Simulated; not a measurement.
```xyz
24
charge 1, multiplicity 2
C     1.2124    0.7000    0.0000
C     0.0000    1.4000    0.0000
C    -1.2124    0.7000    0.0000
C    -1.2124   -0.7000    0.0000
C     0.0000   -1.4000    0.0000
C     1.2124   -0.7000    0.0000
C     3.6373    0.7000    0.0000
C     2.4249    1.4000    0.0000
C     2.4249   -1.4000    0.0000
C     3.6373   -0.7000    0.0000
C     6.0622    0.7000    0.0000
C     4.8497    1.4000    0.0000
C     4.8497   -1.4000    0.0000
C     6.0622   -0.7000    0.0000
H     0.0000    2.4900    0.0000
H    -2.1564    1.2450    0.0000
H    -2.1564   -1.2450    0.0000
H     0.0000   -2.4900    0.0000
H     2.4249    2.4900    0.0000
H     2.4249   -2.4900    0.0000
H     7.0061    1.2450    0.0000
H     4.8497    2.4900    0.0000
H     4.8497   -2.4900    0.0000
H     7.0061   -1.2450    0.0000
```

Geometry: a fixed input geometry, not necessarily a minimum.

Work out the structure from the coordinates.

Formula C₁₄H₁₀⁺. It is an open-shell species. All atoms lie on one plane. Coordination: 14 C trigonal planar.

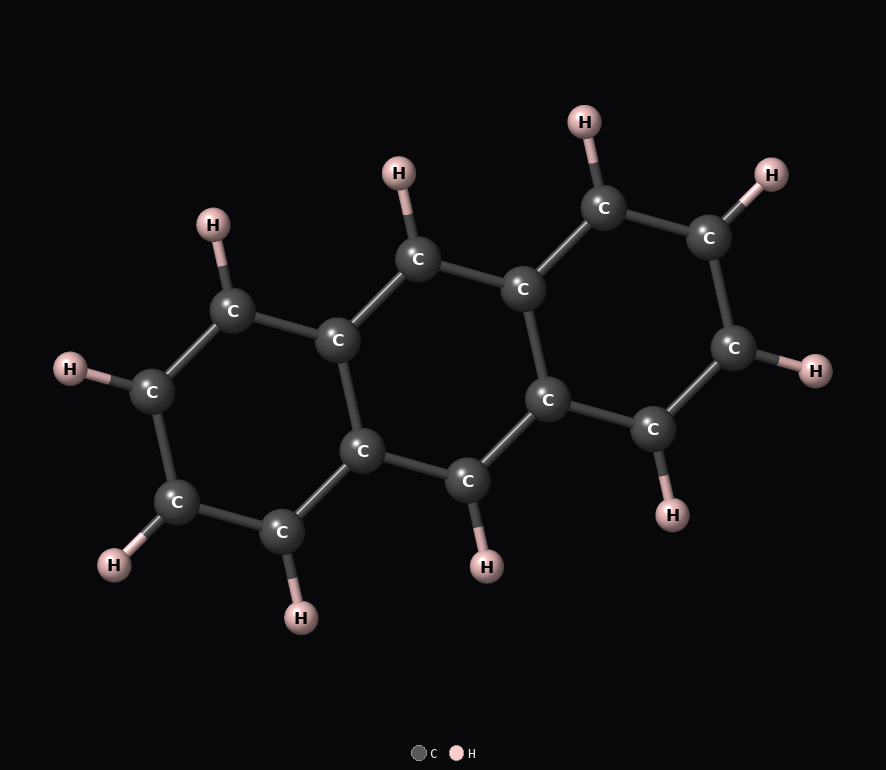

Figure made from data computed with an electronic-structure code.
